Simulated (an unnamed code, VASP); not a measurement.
**SiC (honeycomb SiC, 2 layers, AB stacking) in two plane-wave programs**

One calculation is typed for both programs; each brings its own data sets and cutoff. How far apart do they land? The cell is taken from a series of runs on this material, whose earlier steps may have relaxed or scaled it; both programs get it as it stands.

Calculated with the unnamed code; plane waves, with VASP 6.6.1 beside it; single point at PBE with D3(BJ).

## (1) Set-up

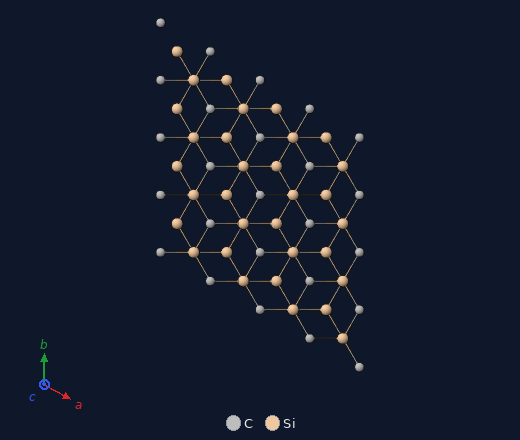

The cell as given, from above (carbon light grey, silicon light orange). 4×4×1 cells are drawn. Bonds to atoms that aren't drawn are left out. Some periodic images of atoms are drawn too.

The cell holds 4 atoms: 2 C and 2 Si. Its edges and angles: a = 3.100 Å, b = 3.100 Å, c = 19.300 Å, α = 90.0°, β = 90.0°, γ = 120.0°. Vacuum lies along c.

## (2) the unnamed code: relaxation, PBE with D3(BJ)

The unnamed code runs on its default PAW (the set named soft_2) files.

This run makes the geometry at which the two programs are then compared.

Contents of input.yaml:

```yaml
crystal:
  lattice:
    - [3.1, 0.0, 0.0]
    - [-1.55, 2.6846787517, 0.0]
    - [0.0, 0.0, 19.3]
  atoms:
    - { symbol: C, position: [0.6666666667, 0.3333333333, 0.414507772] }
    - { symbol: Si, position: [0.3333333333, 0.6666666667, 0.414507772] }
    - { symbol: C, position: [0.0, 0.0, 0.585492228] }
    - { symbol: Si, position: [0.6666666667, 0.3333333333, 0.585492228] }
kpoints:
  mp_grid: { grid: [12, 12, 1] }
hamiltonian:
  xc: pbe
  dispersion: d3bj
scf:
  occupations: { method: fermi_dirac, width: 0.05 }
  convergence: { dr2_threshold: 1.0e-08 }
efield:
  axis: 3
  dipole_correction: true
  ramp_position: 0.97
  ramp_width: 0.04
relax:
  f_tol: 0.01
  cell: { fix: [c, alpha, beta] }
output:
  write_potential: true
  write_density: true
  volumetric_format: npy
```

Run with:

```console
dft run input.yaml --threads 2 --pin off --max-ram 4096MiB --backend cpu --events-out ev --progress --plain --runs-dir out
```

Numbers of over 12 decimals in the logs are rounded to 6 here.

The program printed:

```text
Warning: relax.cell: scf.convergence.dr2_threshold = 1e-8 eV is looser than the 4e-10 eV advised for a relaxation that steers and ends on the stress (1e-10 eV for each atom of the cell: 4). What an SCF threshold leaves in a stress goes as its square root, and in the free energy as the threshold itself, and one threshold admits the most on a small cell: [figures from the program's tests cut] Set scf.convergence.dr2_threshold to 4e-10 eV or tighter. The threshold is an SCF's pass mark: one that does not reach it within its budget of iterations ends unconverged, or closes short of it on a stop that the run arms, and scf.convergence.dr2_threshold's page says what that costs each kind of run
Engine: dft, aarch64-unknown-linux-gnu
Pseudopotentials: kind: paw
Pseudopotential: C, paw, valence charge 4, recommended cutoff 420 eV (normal), C.paw
Pseudopotential: Si, paw, valence charge 4, recommended cutoff 420 eV (normal), Si.paw
Functional definition: PBE
  parameter kappa = 0.804
  parameter beta = 0.066725
  exchange = pbe_x(kappa = kappa, mu = beta*pi^2/3)
  correlation = pbe_c(beta = beta)
Crystal: 4 atoms, lattice volume = 160.624 Å³
Basis set: ecut = 420 eV, 3125 PW (Γ), exchange–correlation on 48×48×270 points (8 copies of the dense FFT grid, shifted against one another)
Bands: 12, of which v1, the nominal top of the filled ones, is band 8 counted from 1 (7 counted from 0)
Symmetry: 6 space group operations
Space group: P3m1 (ITA 156), of the structure as read, at distance tolerance 5.4e-5 Å
k-points: 19 of 144 (time reversal used)
Non-local potential: C, projectors of the file, l = 0: 2, l = 1: 2, l = 2: 1
Non-local potential: Si, projectors of the file, l = 0: 2, l = 1: 2, l = 2: 2
PAW form: soft (Blöchl's): semilocal exchange-correlation on the pseudo side does not see the compensation charge
PAW one-centre angular grid: C, 110 points (default); XC on 64 Gauss nodes
PAW one-centre angular grid: Si, 110 points (default); XC on 64 Gauss nodes
Initial density: superposition of atomic densities (neutral atoms: chi_scale 0, normalization atom), corrected by the library's trained network
Initial wavefunctions: pseudopotential atomic-orbital guess
Functional: x = pbe(κ = 0.804, μ = 0.219515), c = pbe(β = 0.066725)
SCF iter   1: F=—  HF=-1773.030951 eV  |F-HF|=—  |Δ(HF+E_count)|=         —  Δρ=1.81e-3  dr2=2.32e-2  ethr=1.77e-3  p=0.000 e·Å  D=2.68e-4 V/Å  ΔV_dip=-0.01 eV  dr2_dipole=5.54e-3  V_vac-E_F(+/−)=4.18/4.18 eV  ⟨swp⟩=8.1  Hψ=1933  notcnv=0
efield: sawtooth ramp at fractional position 0.9700 (set: `efield.ramp_position`, or a place that a band, a saddle search or an elastic batch's reference lends), width 0.0400; the density the first Hamiltonian is built on has a dipole p = 0.000 e·Å; the dipole correction subtracts the counter field D = 2.68e-4 V/Å, which shifts the + side's vacuum level by -0.01 eV against the − side's; the planar-averaged density in the ramp window peaks in size at 2.1e-5 e/Å³
preconditioner: auto → none  [insulator: Δε(μ)=2.232 eV  Ē_g=10.163 eV  σ=0.050 eV  W_gap=1.00  n_scr=10 (ndim 8)  ℏωp=11.7 eV  f_vac=0.601  D(μ)=0.00/eV (n_scr^D=0)  ε∞_Penn≈2.3]
SCF iter   2: F=—  HF=-1773.036328 eV  |F-HF|=—  |Δ(HF+E_count)|=   5.38e-3  Δρ=1.96e-3  dr2=4.07e-2  ethr=1.45e-4  p=-0.049 e·Å  D=-5.56e-2 V/Å  ΔV_dip=1.07 eV  dr2_dipole=1.50e-2  V_vac-E_F(+/−)=4.59/3.52 eV  ⟨swp⟩=3.5  Hψ=602  notcnv=0
SCF iter   3: F=—  HF=-1773.027031 eV  |F-HF|=—  |Δ(HF+E_count)|=   9.30e-3  Δρ=5.72e-4  dr2=1.72e-3  ethr=1.45e-4  p=-0.013 e·Å  D=-1.46e-2 V/Å  ΔV_dip=0.28 eV  dr2_dipole=5.43e-4  V_vac-E_F(+/−)=4.18/3.90 eV  ⟨swp⟩=3.0  Hψ=580  notcnv=0
SCF iter   4: F=—  HF=-1773.027126 eV  |F-HF|=—  |Δ(HF+E_count)|=   9.56e-5  Δρ=2.75e-4  dr2=3.93e-4  ethr=1.07e-5  p=-0.020 e·Å  D=-2.25e-2 V/Å  ΔV_dip=0.43 eV  dr2_dipole=2.00e-6  V_vac-E_F(+/−)=4.18/3.75 eV  ⟨swp⟩=2.4  Hψ=449  notcnv=0
SCF iter   5: F=—  HF=-1773.027128 eV  |F-HF|=—  |Δ(HF+E_count)|=   1.43e-6  Δρ=1.13e-4  dr2=2.08e-5  ethr=2.45e-6  p=-0.019 e·Å  D=-2.19e-2 V/Å  ΔV_dip=0.42 eV  dr2_dipole=3.56e-7  V_vac-E_F(+/−)=4.18/3.76 eV  ⟨swp⟩=2.0  Hψ=312  notcnv=0
SCF iter   6: F=—  HF=-1773.027205 eV  |F-HF|=—  |Δ(HF+E_count)|=   7.76e-5  Δρ=4.61e-5  dr2=3.07e-6  ethr=1.30e-7  p=-0.020 e·Å  D=-2.20e-2 V/Å  ΔV_dip=0.42 eV  dr2_dipole=6.95e-10  V_vac-E_F(+/−)=4.17/3.75 eV  ⟨swp⟩=2.1  Hψ=350  notcnv=0
SCF iter   7: F=—  HF=-1773.027227 eV  |F-HF|=—  |Δ(HF+E_count)|=   2.13e-5  Δρ=1.40e-5  dr2=2.46e-7  ethr=1.92e-8  p=-0.020 e·Å  D=-2.20e-2 V/Å  ΔV_dip=0.43 eV  dr2_dipole=1.91e-8  V_vac-E_F(+/−)=4.17/3.75 eV  ⟨swp⟩=2.3  Hψ=370  notcnv=0
[...]
SCF iter   5: F=—  HF=-1773.033730 eV  |F-HF|=—  |Δ(HF+E_count)|=   1.65e-5  Δρ=3.13e-5  dr2=1.64e-6  ethr=5.84e-8  p=-0.023 e·Å  D=-2.65e-2 V/Å  ΔV_dip=0.51 eV  dr2_dipole=1.81e-7  V_vac-E_F(+/−)=4.28/3.77 eV  ⟨swp⟩=2.1  Hψ=286  notcnv=0
SCF iter   6: F=—  HF=-1773.033730 eV  |F-HF|=—  |Δ(HF+E_count)|=   6.27e-8  Δρ=1.20e-5  dr2=1.28e-7  ethr=1.02e-8  p=-0.023 e·Å  D=-2.65e-2 V/Å  ΔV_dip=0.51 eV  dr2_dipole=8.32e-9  V_vac-E_F(+/−)=4.28/3.77 eV  ⟨swp⟩=2.7  Hψ=349  notcnv=0
[...]
Initial wavefunctions: pseudopotential atomic-orbital guess (no wavefunctions were taken with the density)
iter 1 solved again at ethr=1.24e-6 eV; its pass at ethr=3.10e-3 eV (dr2=1.98e-4 eV) is discarded
SCF iter   1: F=—  HF=-1773.033255 eV  |F-HF|=—  |Δ(HF+E_count)|=         —  Δρ=1.61e-5  dr2=7.12e-8  ethr=1.24e-6  p=-0.023 e·Å  D=-2.66e-2 V/Å  ΔV_dip=0.51 eV  dr2_dipole=1.11e-10  V_vac-E_F(+/−)=4.28/3.77 eV  ⟨swp⟩=3.2  Hψ=2606  notcnv=0
efield: sawtooth ramp at fractional position 0.9700 (set: `efield.ramp_position`, or a place that a band, a saddle search or an elastic batch's reference lends), width 0.0400; the density the first Hamiltonian is built on has a dipole p = -0.023 e·Å; the dipole correction subtracts the counter field D = -2.66e-2 V/Å, which shifts the + side's vacuum level by +0.51 eV against the − side's; the planar-averaged density in the ramp window peaks in size at 8.2e-8 e/Å³
eigensolver tolerance schedule: the retry pair's looser diagonalisation over-reported the residual by 2786.12 of it (diagonalisation noise at an unbounded share of the residual, at the tolerance the schedule requests for it); recorded, not acted on — ethr = c·dr2/N_el stays at c = 1.0e-1
preconditioner: auto → none  [insulator: Δε(μ)=1.979 eV  Ē_g=10.229 eV  σ=0.050 eV  W_gap=1.00  n_scr=10 (ndim 8)  ℏωp=11.8 eV  f_vac=0.606  D(μ)=0.00/eV (n_scr^D=0)  ε∞_Penn≈2.3]
SCF iter   2: F=—  HF=-1773.033271 eV  |F-HF|=—  |Δ(HF+E_count)|=   1.64e-5  Δρ=8.08e-6  dr2=2.52e-8  ethr=4.45e-10  p=-0.023 e·Å  D=-2.66e-2 V/Å  ΔV_dip=0.51 eV  dr2_dipole=8.60e-11  V_vac-E_F(+/−)=4.28/3.77 eV  ⟨swp⟩=3.5  Hψ=530  notcnv=0
SCF iter   3: F=-1773.033271 eV  HF=-1773.033271 eV  |F-HF|=7.53e-9  |Δ(HF+E_count)|=   3.22e-8  Δρ=3.97e-6  dr2=6.16e-9  ethr=6.25e-11  p=-0.023 e·Å  D=-2.66e-2 V/Å  ΔV_dip=0.51 eV  dr2_dipole=2.28e-10  V_vac-E_F(+/−)=4.28/3.77 eV  ⟨swp⟩=12.7  Hψ=1959  notcnv=0
SCF 6 converged in 3 iterations: F = -1773.033271 eV  dr2 = 6.16e-9
relax step   6: F+E_penalty+E_count = -1773.03327148 eV  Δ(F+E_penalty+E_count) = +4.588e-4 eV  max|allowed force component| = 1.788e-3 eV/Å  Δτ_max = 0.0000 Å  P = -0.011 GPa  Ω = 159.555 Å³  fix = [c, alpha, beta]  reactions: c -0.005 GPa  stress off target by 1.35e-2 GPa on what of the cell is left free  SCF on the basis re-selected at this cell (its energy is not comparable with the rows above)  (3 SCF iters)
basis re-selected at this cell: Δ(F+E_penalty+E_count) = +4.588e-4 eV, ΔP = -0.005 GPa vs the last step (what re-selecting the basis moved, of the pressure what is left beyond the Pulay correction that the steps carried, after the strain that the cell walked since its last selection, with what the two solves' SCF thresholds leave and, on support functions, any second-order correction that the steps lacked; it is no m [...]
WARN: The output density's exchange-correlation potential varies sharply where the density is thin. Do not read a vacuum level from v_tot or v_xc, or from such a field of the output density. On a cell that repeats whose density bears no net charge and no dipole along the vacuum's axis use v_es (v_loc + v_h of the components); under efield.dipole_correction with no amplitude use v_es + v_field, which holds any externa [...]
SCF converged after 3 iterations
Free energy (F): -1773.033271 eV
Harris-Foulkes:  -1773.033271 eV  (|F-HF|=7.53e-9)
Internal energy: -1773.033271 eV  (E = F + TS)
E sigma→0 (E₀):  -1773.033271 eV
Fermi energy:    -0.195303 eV
Dipole field:    D = -0.026582 V/Å  (p = -0.023438 e·Å, saw-weighted, corrected)
Work function:   Φ+ = 4.2785 eV   Φ− = 3.7655 eV
Levels:          The Fermi level and band energies are counted from a zero that moves with the ramp; work functions are not
--- Per-component energies (eV) ---
  E_band       = -111.471308
  E_kinetic    = 264.164899
  E_local      = -4692.552421  (includes V_loc(G=0)·N_el)
  E_nonlocal   = 105.492549
  E_hartree    = 2221.679750
  E_xc         = -207.472197
  E_vxc        = -213.727374  (∫ρ·V_xc dr)
  E_paw        = -1224.103410  (= ΣΔE_a)
  E_vpaw       = -18.293734  (= ΣTr[D̂ρ^β])
  E_aug_tail   = 0.000029  (compensation charges beyond the density's cutoff)
  E_efield     = 0.000312  (sawtooth field / dipole correction)
  E_vefield    = 0.082707  (∫n·V_field dr)
  E_ewald      = 1760.491163
  E_disp       = -0.733946  (pairwise vdW)
  E_smearing   = -0.000000  (= −TS)
  E_closure    = -0.000000  (closes the sum)
  Σ components = -1773.033271   (vs F -1773.033271, Δ=0.00e0)
--- Forces (eV/Å), atoms counted from 1 ---
  atom   1  C      0.00000000     0.00000000    -0.00177997
  atom   2  Si     0.00000000    -0.00000000     0.00110665
  atom   3  C      0.00000000     0.00000000    -0.00096011
  atom   4  Si     0.00000000    -0.00000000     0.00166745
  max |Σ_I F_I| component: 3.40e-5 eV/Å
--- Stress (GPa, compression-positive) ---
       -0.013523      -0.000000      -0.000000
       -0.000000      -0.013523      -0.000000
       -0.000000      -0.000000      -0.004520
  P = ⅓ Tr σ = -0.0105 GPa (-0.105 kbar)
--- Band table (eV; the first three rows and the last of 19) ---
  k-point 0: bands = [... 4 lower, -2.9112, -2.9112, -2.4039, -2.4039, 1.7102, 3.0277, 3.6930, 4.4814]
  k-point 1: bands = [... 4 lower, -3.4039, -3.0487, -2.8999, -2.5396, 1.9120, 3.1797, 3.8470, 4.6532]
  k-point 2: bands = [... 4 lower, -4.1117, -3.5699, -3.3890, -2.8759, 2.3478, 3.5171, 4.1286, 4.5683]
  k-point 18: bands = [... 4 lower, -7.2520, -6.7841, -1.8342, -1.1727, 0.8064, 1.7549, 5.0728, 5.5567]
--- Relaxed structure (5 steps of the walk, 4 accepted, 1 SCFs on fresh bases) ---
  F+E_penalty+E_count = -1773.03327148 eV   max|allowed force component| = 1.788e-3 eV/Å   (the final SCF, on the basis selected at the relaxed cell)
  cell:  # Å, volume = 159.5553 Å³
    - [3.089666, 0.0, 0]
    - [-1.544833, 2.675730, 0]
    - [0, 0, 19.3]
  atoms:
    - { symbol: C, position: [0.666667, 0.333333, 0.415674] }
    - { symbol: Si, position: [0.333333, 0.666667, 0.416609] }
    - { symbol: C, position: [-2.356206197562298e-17, -1.8503717076008878e-17, 0.584554] }
    - { symbol: Si, position: [0.666667, 0.333333, 0.583164] }
```

It took 10 s on 2 threads of Arm Neoverse V2, shared host; peak memory 0.37 GiB.

Reading the cycles: dr2 is the Hartree energy of the density residual (eV), the measure of convergence; HF is the Harris–Foulkes estimate of the energy, which meets the free energy F at convergence.

[end of part 1 of 2]

[Lines on the potential files, build, host, timing and source positions are cut from VASP's logs without a mark.]

[Logs are printed without paths, hosts, clocks, repeated set-up lines and the standing remarks that a program may print on its own settings, such as how far it seeks lower states.]

[Hosts, paths, dates, database ids (printed as entryN), source tags and the programs' standing remarks are cut or masked in the printed files.]
